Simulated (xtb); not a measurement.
# A workflow on C2H7BF− (SMILES [BH3-]C(C)F)

We compute an optimisation with harmonic vibrations (singlet C2H7BF−, GFN2-xTB), then the energy (doublet [C2H7BF]2−, GFN2-xTB), then an optimisation with harmonic vibrations (doublet [C2H7BF]2−, GFN2-xTB), then charged excitations (singlet C2H7BF−, GFN1-xTB) of C2H7BF. 

Program for the calculation: xtb 6.7.1 later snapshot.

## 1. The structure to begin with

C2H7BF− has 11 atoms, charge -1, and is taken as a singlet. As SMILES, `[BH3-]C(C)F`. Geometry: relaxed at GFN2-xTB. The run starts from this shape.

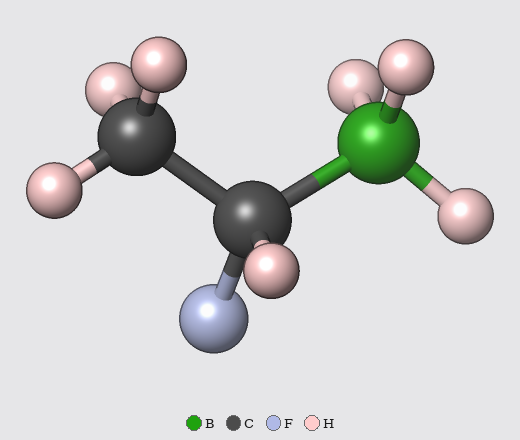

The structure, seen from a chosen angle (boron green, carbon dark grey, fluorine light blue, hydrogen pink).

## 2. An optimisation with harmonic vibrations at GFN2-xTB (run 1)

Input file mol.coord:

```
$coord
     -1.546967600141      2.100884121791      0.217696449557  b
     -0.200273174688     -0.415569672066     -1.050290882806  c
      1.762849912618     -1.669384058494      0.641562019310  c
     -1.951331196289     -2.354504264977     -1.712658786748  f
     -3.118161489200      2.956514316500     -1.223446487605  h
     -2.512693238870      1.568548272484      2.233788560136  h
      0.132091856111      3.660928626715      0.539497911319  h
      0.696874302978      0.040251166455     -2.876635593212  h
      2.610902305567     -3.342812130896     -0.239125943810  h
      3.245302262865     -0.308724556980      1.057358458512  h
      0.881424956309     -2.236131820531      2.412235398085  h
$end
```

Launch:

```console
xtb mol.coord --chrg -1 --gfn 2 --ohess tight -P 1 > out.txt 2> xtb.err
```

Log, cut to the lines that bear on the results:

```text
* xtb version 6.7.1
[...]
          :  # basis functions                  23          :
[...]
          :  # electrons                        26          :
[...]
          :  Hamiltonian                  GFN2-xTB          :
[...]
          :  net charge                         -1          :
          :  unpaired electrons                  0          :
[...]
   *** convergence criteria satisfied after 12 iterations ***
[...]
   *** GEOMETRY OPTIMIZATION CONVERGED AFTER 1 ITERATIONS ***
[...]
   *** convergence criteria satisfied after 3 iterations ***
[...]
         ::                     SUMMARY                     ::
         :::::::::::::::::::::::::::::::::::::::::::::::::::::
         :: total energy             -14.018150801789 Eh    ::
         :: gradient norm              0.000385888942 Eh/a0 ::
         :: HOMO-LUMO gap             10.158030972917 eV    ::
         ::.................................................::
         :: SCC energy               -14.133342319588 Eh    ::
         :: -> isotropic ES            0.164290918846 Eh    ::
         :: -> anisotropic ES          0.015547412329 Eh    ::
         :: -> anisotropic XC          0.000860819642 Eh    ::
         :: -> dispersion             -0.007154721196 Eh    ::
         :: repulsion energy           0.115191517799 Eh    ::
         :: add. restraining           0.000000000000 Eh    ::
         :: total charge              -1.000000000000 e     ::
         :::::::::::::::::::::::::::::::::::::::::::::::::::::
[...]
        13        2.0000           -0.1699373              -4.6242 (HOMO)
        14                          0.2033635               5.5338 (LUMO)
[...]
     #   Z          covCN         q      C6AA      α(0)
     1   5          3.633     0.182    19.216     7.151
     2   6          3.562     0.057    20.460     6.593
     3   6          3.750    -0.078    22.045     6.696
     4   9          0.781    -0.345    12.844     4.233
     5   1          0.918    -0.253    15.796     6.216
     6   1          0.918    -0.254    15.995     6.255
     7   1          0.912    -0.274    18.471     6.723
     8   1          0.923    -0.040     3.848     3.068
     9   1          0.924    -0.014     3.322     2.850
    10   1          0.925     0.004     2.996     2.707
    11   1          0.925     0.015     2.817     2.624
[...]
molecular dipole:
                 x           y           z       tot (Debye)
 q only:        1.593      -0.835       0.270
   full:        1.889      -1.043       0.183       5.505
molecular quadrupole (traceless):
[...]
 projected vibrational frequencies (cm⁻¹)
eigval :       -0.00    -0.00    -0.00    -0.00     0.00     0.00
eigval :      154.27   199.39   277.12   347.64   421.87   702.66
eigval :      844.38   866.91   883.95  1019.84  1064.55  1113.80
eigval :     1177.17  1264.09  1267.93  1271.99  1321.83  1378.12
eigval :     1498.12  1510.91  2112.55  2175.04  2267.30  2825.33
eigval :     2900.24  3011.58  3027.81
 reduced masses (amu)
    1:      3.07    2:      4.94    3:      4.65    4:      3.64    5:      6.46    6:      2.90
[...]
          | TOTAL ENERGY              -14.018150801789 Eh   |
          | TOTAL ENTHALPY            -13.927526911282 Eh   |
          | TOTAL FREE ENERGY         -13.961909369814 Eh   |
          | GRADIENT NORM               0.000385883510 Eh/α |
[...]
```

Standard error:

```text
normal termination of xtb
```

It took 0.18 s on 1 thread of Arm Neoverse V1, shared host.

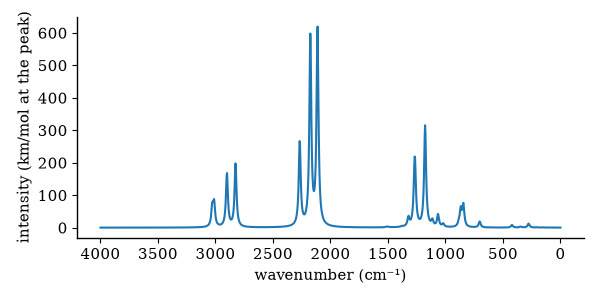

Harmonic infrared spectrum, unscaled, lines broadened by 10 cm⁻¹.

## 3. Doublet [C2H7BF]2−: a single-point energy at GFN2-xTB (run 2)

Input file struc.tmol:

```
$coord
     -1.546967600141      2.100884121791      0.217696449557  b
     -0.200273174688     -0.415569672066     -1.050290882806  c
      1.762849912618     -1.669384058494      0.641562019310  c
     -1.951331196289     -2.354504264977     -1.712658786748  f
     -3.118161489200      2.956514316500     -1.223446487605  h
     -2.512693238870      1.568548272484      2.233788560136  h
      0.132091856111      3.660928626715      0.539497911319  h
      0.696874302978      0.040251166455     -2.876635593212  h
      2.610902305567     -3.342812130896     -0.239125943810  h
      3.245302262865     -0.308724556980      1.057358458512  h
      0.881424956309     -2.236131820531      2.412235398085  h
$end
```

Launch:

```console
xtb --gfn 2 --sp --chrg -2 --uhf 1 -- struc.tmol > xtb.out 2> xtb.err
```

Log, cut to the lines that bear on the results:

```text
* xtb version 6.7.1
[...]
          :  # basis functions                  23          :
[...]
          :  # electrons                        27          :
[...]
          :  Hamiltonian                  GFN2-xTB          :
[...]
          :  net charge                         -2          :
          :  unpaired electrons                  1          :
[...]
   *** convergence criteria satisfied after 12 iterations ***
[...]
         ::                     SUMMARY                     ::
         :::::::::::::::::::::::::::::::::::::::::::::::::::::
         :: total energy             -13.680443713029 Eh    ::
         :: gradient norm              0.708206012427 Eh/a0 ::
         :: HOMO-LUMO gap              1.355609418511 eV    ::
         ::.................................................::
         :: SCC energy               -13.795635230828 Eh    ::
         :: -> isotropic ES            0.501096404596 Eh    ::
         :: -> anisotropic ES          0.016001057203 Eh    ::
         :: -> anisotropic XC         -0.004196819640 Eh    ::
         :: -> dispersion             -0.011796352128 Eh    ::
         :: repulsion energy           0.115191517799 Eh    ::
         :: add. restraining           0.000000000000 Eh    ::
         :: total charge              -2.000000000000 e     ::
         :::::::::::::::::::::::::::::::::::::::::::::::::::::
[...]
        14        1.0000            0.4671338              12.7114 (HOMO)
        15                          0.5169515              14.0670 (LUMO)
[...]
molecular dipole:
                 x           y           z       tot (Debye)
 q only:        1.693      -0.520       0.690
   full:        2.032      -0.535       0.739       5.661
molecular quadrupole (traceless):
[...]
          | TOTAL ENERGY              -13.680443713029 Eh   |
          | GRADIENT NORM               0.708206012427 Eh/α |
          | HOMO-LUMO GAP               1.355609418511 eV   |
           -------------------------------------------------
[...]
```

Standard error:

```text
normal termination of xtb
```

It took 0.022 s on 1 thread of Arm Neoverse V1, shared host.

(Part 1 of 2 ends here.)
